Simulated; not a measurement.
**Geometry relaxation of C₂H₂ClSi (charge +1) (part 1 of 2)**

System: C₂H₂ClSi, charge +1.
Method: RKS PBE0/def2-SVP.

It belongs to a series of runs on one base structure; here: end point B relaxed.

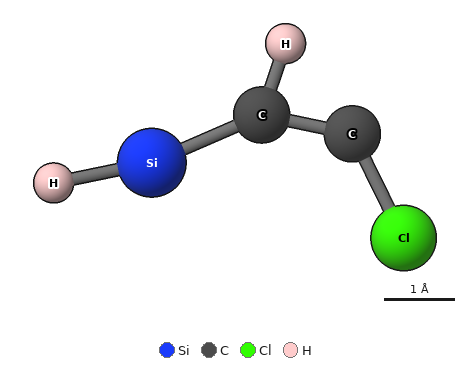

Figure 1. The structure as given in the input (ball-and-stick view, seen at a tilt). Bond lengths as drawn: C–C 1.34 Å, C–Cl 1.68 Å, C–H 1.09 Å, C–Si 1.74 Å and H–Si 1.45 Å.

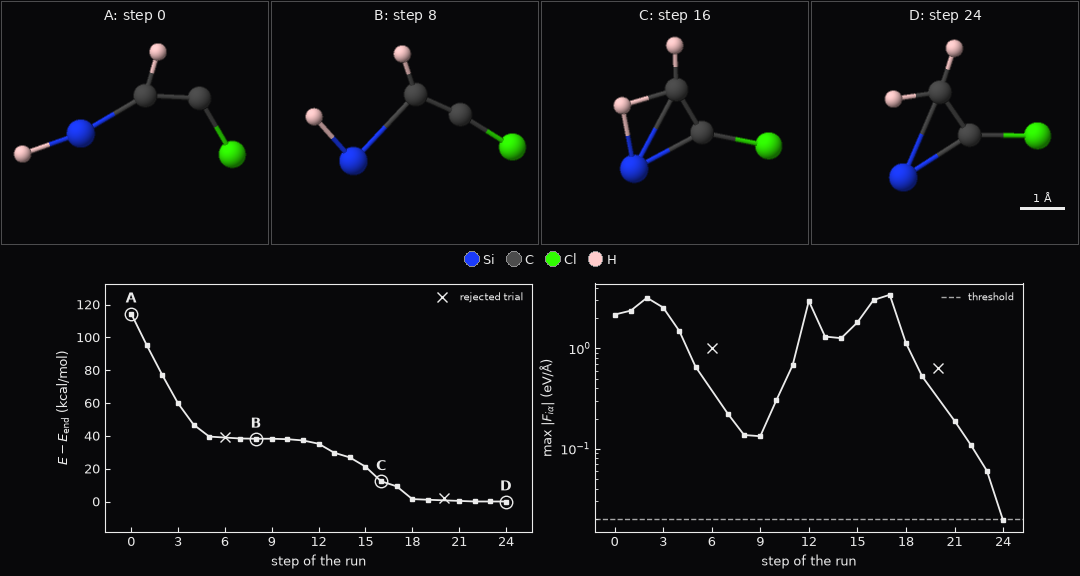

Figure 2. Frames of the relaxation (ball-and-stick view, seen at a tilt) above the curves, on which the letters mark them (the first geometry is step 0 here and step 1 in the log).

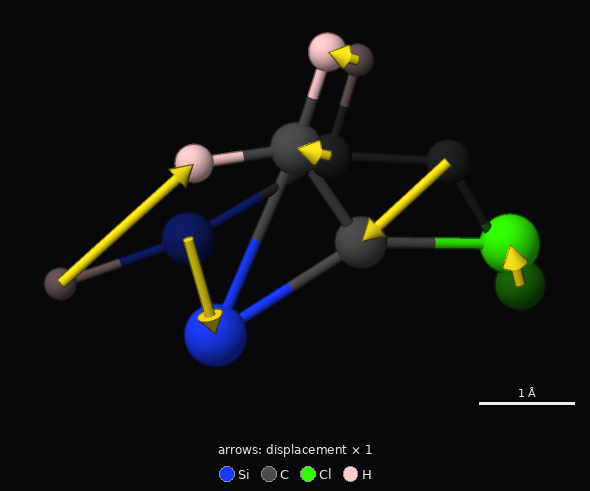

Figure 3. Start (faint) and end (solid) with the displacements as yellow arrows, at true length (ball-and-stick view, seen at a tilt). The two geometries are laid on each other by the best rigid fit. The energy falls by 114.5 kcal/mol in 24 geometry steps. Largest force component: 2.2 eV/Å at the start, 0.019 eV/Å at the end. The line search rejected the trial steps at points 6, 20 (counted from 0) and went back. H5 moves most after the best rigid fit: 1.89 Å. Largest moves by element: H 1.89 Å, C 1.25 Å, Si 1.16 Å, Cl 0.49 Å. Distances before and after: C2–H5 3.171 → 1.132 Å, Si1–C3 2.937 → 1.822 Å, Si1–H5 1.451 → 1.979 Å, Si1–C2 1.737 → 2.189 Å. New bonds form: C2–H5 (3.17 → 1.13 Å), Si1–C3 (2.94 → 1.82 Å). Bonds break: Si1–H5 (1.45 → 1.98 Å). Among the angles that change: Si1–C2–C3 144.7° → 56.1°, C3–C2–H6 83.3° → 129.5°, Si1–C2–H6 132.0° → 174.4°. (Atoms are counted from 1 in the order of the input.)

The input that produced these results follows, with the program's output.

**The input**
```yaml
crystal:
  periodic: [false, false, false]
  atoms:
    - { symbol: Si, position_ang: [-0.64069, 1.25237, -1.00422] }
    - { symbol: C, position_ang: [0.36233, 0.38674, 0.11871] }
    - { symbol: C, position_ang: [0.54629, -0.78638, 0.74537] }
    - { symbol: Cl, position_ang: [-0.39277, -2.17675, 0.63667] }
    - { symbol: H, position_ang: [-1.2773, 2.19402, -1.90684] }
    - { symbol: H, position_ang: [1.25473, 0.67662, 0.67341] }
total_charge: 1
basis:
  gaussian: { orbitals: def2-SVP }
hamiltonian:
  xc: pbe0
relax:
  f_tol: 0.02
  max_steps: 50
```

Launched with:
```bash
dft run input.yaml --threads 1 --pin off --max-ram 2048MiB --backend cpu --events-out ev --progress --plain --runs-dir out
```

**The program's output**
```
The last accepted step is kept in [file] (removed where the run ends without a failure and the disk answers)
Engine: dft, x86_64-unknown-linux-gnu
Functional definition: PBE0
  parameter a = 0.25
  parameter kappa = 0.804
  parameter beta = 0.06672455060314922
  exchange = (1 - a)*pbe_x(kappa = kappa, mu = beta*pi^2/3) + a*exact_x
  correlation = pbe_c(beta = beta)
786 factors; integrals over basis functions are off by at most 2.6e-4 eV
mean field evaluation 1: about -22455.9907 eV, gradient 7.1e1 eV
mean field evaluation 2: about -22299.6476 eV, gradient 1.8e2 eV
mean field evaluation 4: about -22457.8509 eV, gradient 6.0e1 eV
mean field evaluation 8: about -22473.5035 eV, gradient 7.4e-1 eV
mean field evaluation 16: about -22473.5235 eV, gradient 2.7e-3 eV
mean field -22473.52347296 eV, -825.8867545301 hartree, gradient 7.5e-5 eV, S^2 0.000000; 0 other end points of the search recorded, 0 dependent functions left out
the calculation of the forces begins
reference -22473.52349389 eV, -825.8867552990 hartree; 22, 22 occupied and 52, 52 virtual orbitals, 786 factors
relax step   1: F+E_penalty+E_count = -22473.52347296 eV  Δ(F+E_penalty+E_count) = +0.000e0 eV  max|allowed force component| = 2.169e0 eV/Å  Δτ_max = 0.0000 Å  (32 SCF iters, accepted)
these checks for a lower state are left out or cut short: starts, cluster_reference, orbital_swaps, neighbouring_geometries, increment
786 factors; integrals over basis functions are off by at most 4.3e-4 eV
mean field -22474.36033691 eV, -825.9175087127 hartree, gradient 2.4e-5 eV, S^2 0.000000; 0 other end points of the search recorded, 0 dependent functions left out
[... from here on the field's lines of each further geometry are left out, up to the last ...]
relax step   2: F+E_penalty+E_count = -22474.36033691 eV  Δ(F+E_penalty+E_count) = -8.369e-1 eV  max|allowed force component| = 2.375e0 eV/Å  Δτ_max = 0.1978 Å  (34 SCF iters, accepted)
relax step   3: F+E_penalty+E_count = -22475.15211587 eV  Δ(F+E_penalty+E_count) = -7.918e-1 eV  max|allowed force component| = 3.192e0 eV/Å  Δτ_max = 0.1977 Å  (35 SCF iters, accepted)
relax step   4: F+E_penalty+E_count = -22475.89400014 eV  Δ(F+E_penalty+E_count) = -7.419e-1 eV  max|allowed force component| = 2.550e0 eV/Å  Δτ_max = 0.1950 Å  (40 SCF iters, accepted)
relax step   5: F+E_penalty+E_count = -22476.45896744 eV  Δ(F+E_penalty+E_count) = -5.650e-1 eV  max|allowed force component| = 1.488e0 eV/Å  Δτ_max = 0.1948 Å  (39 SCF iters, accepted)
relax step   6: F+E_penalty+E_count = -22476.77343833 eV  Δ(F+E_penalty+E_count) = -3.145e-1 eV  max|allowed force component| = 6.566e-1 eV/Å  Δτ_max = 0.1947 Å  (36 SCF iters, accepted)
relax step   7: F+E_penalty+E_count = -22476.77112689 eV  Δ(F+E_penalty+E_count) = +2.311e-3 eV  max|allowed force component| = 1.017e0 eV/Å  Δτ_max = 0.1950 Å  (33 SCF iters, rejected (line search))
relax step   8: F+E_penalty+E_count = -22476.82368470 eV  Δ(F+E_penalty+E_count) = -5.025e-2 eV  max|allowed force component| = 2.228e-1 eV/Å  Δτ_max = 0.0962 Å  (33 SCF iters, accepted)
relax step   9: F+E_penalty+E_count = -22476.83000068 eV  Δ(F+E_penalty+E_count) = -6.316e-3 eV  max|allowed force component| = 1.371e-1 eV/Å  Δτ_max = 0.0534 Å  (32 SCF iters, accepted)
relax step  10: F+E_penalty+E_count = -22476.83004059 eV  Δ(F+E_penalty+E_count) = -3.990e-5 eV  max|allowed force component| = 1.333e-1 eV/Å  Δτ_max = 0.0013 Å  (21 SCF iters, accepted)
relax step  11: F+E_penalty+E_count = -22476.84181177 eV  Δ(F+E_penalty+E_count) = -1.177e-2 eV  max|allowed force component| = 3.057e-1 eV/Å  Δτ_max = 0.1953 Å  (30 SCF iters, accepted)
relax step  12: F+E_penalty+E_count = -22476.87511588 eV  Δ(F+E_penalty+E_count) = -3.330e-2 eV  max|allowed force component| = 6.796e-1 eV/Å  Δτ_max = 0.1126 Å  (30 SCF iters, accepted)
relax step  13: F+E_penalty+E_count = -22476.96144533 eV  Δ(F+E_penalty+E_count) = -8.633e-2 eV  max|allowed force component| = 2.965e0 eV/Å  Δτ_max = 0.1947 Å  (37 SCF iters, accepted)
relax step  14: F+E_penalty+E_count = -22477.19940525 eV  Δ(F+E_penalty+E_count) = -2.380e-1 eV  max|allowed force component| = 1.311e0 eV/Å  Δτ_max = 0.1416 Å  (31 SCF iters, accepted)
relax step  15: F+E_penalty+E_count = -22477.32336867 eV  Δ(F+E_penalty+E_count) = -1.240e-1 eV  max|allowed force component| = 1.263e0 eV/Å  Δτ_max = 0.1698 Å  (31 SCF iters, accepted)
relax step  16: F+E_penalty+E_count = -22477.56675771 eV  Δ(F+E_penalty+E_count) = -2.434e-1 eV  max|allowed force component| = 1.815e0 eV/Å  Δτ_max = 0.1910 Å  (31 SCF iters, accepted)
relax step  17: F+E_penalty+E_count = -22477.95314489 eV  Δ(F+E_penalty+E_count) = -3.864e-1 eV  max|allowed force component| = 3.032e0 eV/Å  Δτ_max = 0.1950 Å  (31 SCF iters, accepted)
relax step  18: F+E_penalty+E_count = -22478.08688547 eV  Δ(F+E_penalty+E_count) = -1.337e-1 eV  max|allowed force component| = 3.418e0 eV/Å  Δτ_max = 0.1959 Å  (30 SCF iters, accepted)
relax step  19: F+E_penalty+E_count = -22478.42449311 eV  Δ(F+E_penalty+E_count) = -3.376e-1 eV  max|allowed force component| = 1.128e0 eV/Å  Δτ_max = 0.1354 Å  (30 SCF iters, accepted)
relax step  20: F+E_penalty+E_count = -22478.44174588 eV  Δ(F+E_penalty+E_count) = -1.725e-2 eV  max|allowed force component| = 5.263e-1 eV/Å  Δτ_max = 0.0318 Å  (30 SCF iters, accepted)
relax step  21: F+E_penalty+E_count = -22478.39063758 eV  Δ(F+E_penalty+E_count) = +5.111e-2 eV  max|allowed force component| = 6.431e-1 eV/Å  Δτ_max = 0.0938 Å  (31 SCF iters, rejected (line search))
relax step  22: F+E_penalty+E_count = -22478.47221540 eV  Δ(F+E_penalty+E_count) = -3.047e-2 eV  max|allowed force component| = 1.900e-1 eV/Å  Δτ_max = 0.0462 Å  (29 SCF iters, accepted)
relax step  23: F+E_penalty+E_count = -22478.48763107 eV  Δ(F+E_penalty+E_count) = -1.542e-2 eV  max|allowed force component| = 1.096e-1 eV/Å  Δτ_max = 0.0744 Å  (29 SCF iters, accepted)
relax step  24: F+E_penalty+E_count = -22478.48776151 eV  Δ(F+E_penalty+E_count) = -1.304e-4 eV  max|allowed force component| = 6.032e-2 eV/Å  Δτ_max = 0.0134 Å  (30 SCF iters, accepted)
the calculation of the forces begins
reference -22478.48812712 eV, -826.0692022053 hartree; 22, 22 occupied and 52, 52 virtual orbitals, 786 factors
relax step  25: F+E_penalty+E_count = -22478.48810625 eV  Δ(F+E_penalty+E_count) = -3.447e-4 eV  max|allowed force component| = 1.937e-2 eV/Å  Δτ_max = 0.0081 Å  (25 SCF iters, accepted)
786 factors; integrals over basis functions are off by at most 9.2e-4 eV
mean field evaluation 192: about -22427.1527 eV, gradient 1.2e2 eV
mean field -22478.48810625 eV, -826.0692014381 hartree, gradient 1.3e-5 eV, S^2 0.000000; 1 other end points of the search recorded, 0 dependent functions left out
the calculation of the forces begins
reference -22478.48812712 eV, -826.0692022053 hartree; 22, 22 occupied and 52, 52 virtual orbitals, 786 factors
Total energy: -22478.48812712 eV, -826.0692022053 hartree
Atom 0 at    -1.516299     0.391531    -1.139381 Å, force    -0.004927     0.002325    -0.003768 eV/Å
Atom 1 at     0.361801     0.752168    -0.074061 Å, force    -0.002510     0.002351    -0.004456 eV/Å
Atom 2 at    -0.315626    -0.419460    -0.034498 Å, force     0.011970     0.019374    -0.006381 eV/Å
Atom 3 at     0.051386    -1.829888     0.774094 Å, force    -0.000350    -0.008367     0.007298 eV/Å
Atom 4 at    -0.033164     1.620157    -0.683636 Å, force    -0.001894    -0.011994     0.007904 eV/Å
Atom 5 at     1.304491     1.032112     0.420582 Å, force    -0.002290    -0.003688    -0.000597 eV/Å
Dipole moment:    -0.277516     0.806673    -0.506940 e Å
```

**Trajectory as extended XYZ (Å, eV, eV/Å), 25 frames, from step=1 to step=25**
```
6
Properties=species:S:1:pos:R:3:forces:R:3 step=1 energy=-22473.52347
Si   -0.6407    1.2524   -1.0042   -1.1590  -2.1695   0.1577
C     0.3623    0.3867    0.1187    0.1832  -0.6328   0.3774
C     0.5463   -0.7864    0.7454   -1.6305  -1.6521  -0.5814
Cl   -0.3928   -2.1768    0.6367    0.6773   0.8425   0.1705
H    -1.2773    2.1940   -1.9068    0.4277   1.6105  -0.4351
H     1.2547    0.6766    0.6734    1.5012   2.0013   0.3109
6
Properties=species:S:1:pos:R:3:forces:R:3 step=2 energy=-22474.36034
Si   -0.7632    1.0996   -1.0323   -1.9157  -0.2635  -1.2624
C     0.3288    0.3505    0.1100    2.3754  -1.2664   2.2386
C     0.5465   -0.8088    0.7472   -2.2164  -0.6239  -1.3577
Cl   -0.3548   -2.2089    0.6838    0.8402   0.6507   0.3295
H    -1.1479    2.3358   -1.8693    0.8913   0.1327   0.5848
H     1.2433    0.7784    0.6236    0.0252   1.3704  -0.5328
6
Properties=species:S:1:pos:R:3:forces:R:3 step=3 energy=-22475.15212
Si   -0.8965    0.9568   -1.0626   -1.5682   1.0029  -1.5844
C     0.3330    0.3295    0.1149    3.1917  -0.6558   2.6490
C     0.5059   -0.8280    0.7228   -2.2012  -0.2156  -1.5311
Cl   -0.3284   -2.2384    0.7172    0.8616   0.4755   0.4203
H    -0.9910    2.4097   -1.7865    0.6895  -1.0551   0.9732
H     1.2295    0.9170    0.5573   -0.9735   0.4482  -0.9270
6
Properties=species:S:1:pos:R:3:forces:R:3 step=4 energy=-22475.89400
Si   -1.0355    0.8669   -1.1202   -0.4366   1.3752  -0.9353
C     0.3652    0.3261    0.1404    2.5501   0.3310   1.7513
C     0.4428   -0.8467    0.6776   -1.8187   0.1912  -1.3596
Cl   -0.2959   -2.2689    0.7557    0.7108   0.0501   0.4651
H    -0.8305    2.4243   -1.6767    0.2329  -1.5875   0.8858
H     1.2064    1.0449    0.4864   -1.2385  -0.3601  -0.8073
```

Run time: the PBE0/def2-SVP relaxation behind this (6 atoms in its input) needed 37 s (wall time) on one thread of Intel Xeon 6975P-C (Granite Rapids), with a peak memory of 0.16 GiB. The host was shared, so the time is rough. The program was a development build.
